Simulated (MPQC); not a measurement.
# A MPQC job on H2 (hydrogen)

Aim: a single-point energy of H2 (hydrogen).

The calculation is run with MPQC 2.3.1.

4 further runs of the same task are left out: 2 that didn't finish, 2 set aside as unsound or not needed.

## 1. Starting point

The species is H2 (2 atoms), meant as a singlet with charge 0. As SMILES, `[H][H]`. Geometry: relaxed at PBE0-D4/def2-TZVP.

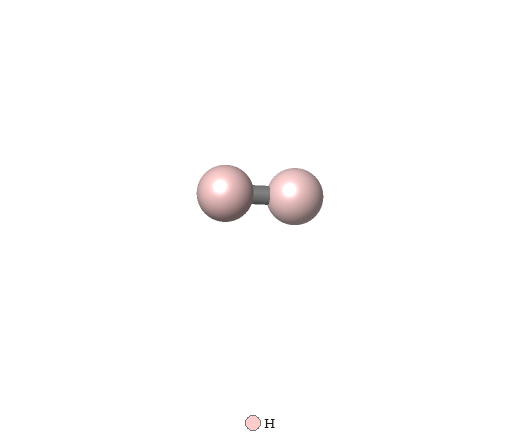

Viewed from a chosen angle; hydrogen pink.

## 2. The input as written

The input, mol.in:

```
molecule<Molecule>: (
   symmetry = auto
   unit = angstrom
   { atoms geometry } = {
      H  [ 0.319300    -0.099200     0.165500 ]
      H  [ -0.319300     0.099200    -0.165500 ]
   }
)
basis<GaussianBasisSet>: (
   name = "pc-3"
   molecule = $:molecule
)
mpqc: (
   checkpoint = no
   savestate = no
   restart = no
   do_energy = yes
   do_gradient = no
   optimize = no
   mole<CLHF>: (
      molecule = $:molecule
      basis = $:basis
      total_charge = 0
      memory = 1000000000
      print_evals = yes
      print_npa = yes
      maxiter = 2
      guess_wavefunction<CLHF>: (
         molecule = $:molecule
         total_charge = 0
         memory = 1000000000
         value_accuracy = 1e-3
         basis<GaussianBasisSet>: (
            name = "STO-3G"
            molecule = $:molecule
         )
      )
   )
)
```

On the command line:

```
mpqc mol.in > mol.out
```

Output:

```text
MPQC: Massively Parallel Quantum Chemistry
                                   Version 2.3.1

  Using IntegralV3 by default for molecular integrals evaluation

  Molecule: setting point group to d2h

      CLSCF::init: total charge = 0

      Starting from core Hamiltonian guess

      Using symmetric orthogonalization.
      n(basis):             1     0     0     0     0     0     0     1
      Maximum orthogonalization residual = 1.65585
      Minimum orthogonalization residual = 0.344147
      docc = [ 1 0 0 0 0 0 0 0 ]
      nbasis = 2

  CLSCF::init: total charge = 0

  Projecting guess wavefunction into the present basis set

      SCF::compute: energy accuracy = 1.0000000e-03

      nuclear repulsion energy =    0.7092142924

      integral intermediate storage = 2159 bytes
      integral cache = 999997793 bytes
      Beginning iterations.  Basis is STO-3G.
      iter     1 energy =   -1.1164055718 delta = 6.97345e-01
      iter     2 energy =   -1.1164055718 delta = 0.00000e+00

      HOMO is     1  Ag =  -0.576018
      LUMO is     1 B3u =   0.664831

      total scf energy =   -1.1164055718

      Projecting the guess density.

        The number of electrons in the guess density = 2
        Using symmetric orthogonalization.
        n(basis):            15     8     8     3     3     8     8    15
        Maximum orthogonalization residual = 6.16783
        Minimum orthogonalization residual = 0.00028209
        The number of electrons in the projected density = 1.99971

  docc = [ 1 0 0 0 0 0 0 0 ]
  nbasis = 68

  Molecular formula H2

  MPQC options:
    matrixkit     = <ReplSCMatrixKit>
    restart       = no
    checkpoint    = no
    savestate     = no
    do_energy     = yes
    do_gradient   = no
    optimize      = no
    write_pdb     = no
    print_mole    = yes
    print_timings = yes

  SCF::compute: energy accuracy = 1.0000000e-06

  nuclear repulsion energy =    0.7092142924

  integral intermediate storage = 676824 bytes
  integral cache = 999285640 bytes
  Beginning iterations.  Basis is pc-3.
  iter     1 energy =   -1.1251384616 delta = 7.39049e-03
  iter     2 energy =   -1.1332391127 delta = 9.62450e-04

  Ag
        1   -0.59154    2.00000
        2    0.10737    0.00000
        3    0.53985    0.00000
        4    0.64187    0.00000
        5    1.72282    0.00000
        6    1.90602    0.00000
        7    2.17778    0.00000
        8    3.35059    0.00000
        9    4.94557    0.00000
       10    7.40136    0.00000
       11    8.05144    0.00000
       12    8.85896    0.00000
       13    9.29748    0.00000
       14   12.60542    0.00000
       15   21.96113    0.00000

  B1g
        1    0.59392    0.00000
        2    1.94291    0.00000
        3    3.24919    0.00000
        4    5.46567    0.00000
        5    9.33924    0.00000
        6   10.18186    0.00000
        7   14.61024    0.00000
        8   20.70522    0.00000

  B2g
        1    0.59392    0.00000
        2    1.94291    0.00000
        3    3.24919    0.00000
        4    5.46567    0.00000
        5    9.33924    0.00000
        6   10.18186    0.00000
        7   14.61024    0.00000
        8   20.70522    0.00000

  B3g
        1    1.90602    0.00000
        2    7.40136    0.00000
        3    9.29748    0.00000

  Au
        1    2.51473    0.00000
        2    8.24847    0.00000
        3   12.09235    0.00000

  B1u
        1    0.36208    0.00000
        2    1.44848    0.00000
        3    2.46131    0.00000
        4    4.87938    0.00000
        5    7.49816    0.00000
        6    9.08983    0.00000
        7   11.38647    0.00000
        8   19.52270    0.00000

  B2u
        1    0.36208    0.00000
        2    1.44848    0.00000
        3    2.46131    0.00000
        4    4.87938    0.00000
        5    7.49816    0.00000
        6    9.08983    0.00000
        7   11.38647    0.00000
        8   19.52270    0.00000

  B3u
        1    0.09093    0.00000
        2    0.28708    0.00000
        3    0.68095    0.00000
        4    1.01998    0.00000
        5    1.81532    0.00000
        6    2.51473    0.00000
        7    2.64600    0.00000
        8    3.89746    0.00000
        9    6.61489    0.00000
       10    8.24847    0.00000
       11   10.39256    0.00000
       12   11.06123    0.00000
       13   12.09235    0.00000
       14   16.88349    0.00000
       15   27.80171    0.00000

  HOMO is     1  Ag =  -0.591540
  LUMO is     1 B3u =   0.090926

  total scf energy =   -1.1332391127
ERROR: SC EXCEPTION RAISED:
terminate called after throwing an instance of 'sc::ToleranceExceeded'
```

Wall time 0.24 s (1 thread of Arm Neoverse V2, shared host).

## 3. Diagnosis

The iterations ended before the threshold was met.

What is wrong: the iteration cap is too low for convergence. To mend it: raise the iteration cap from 2.
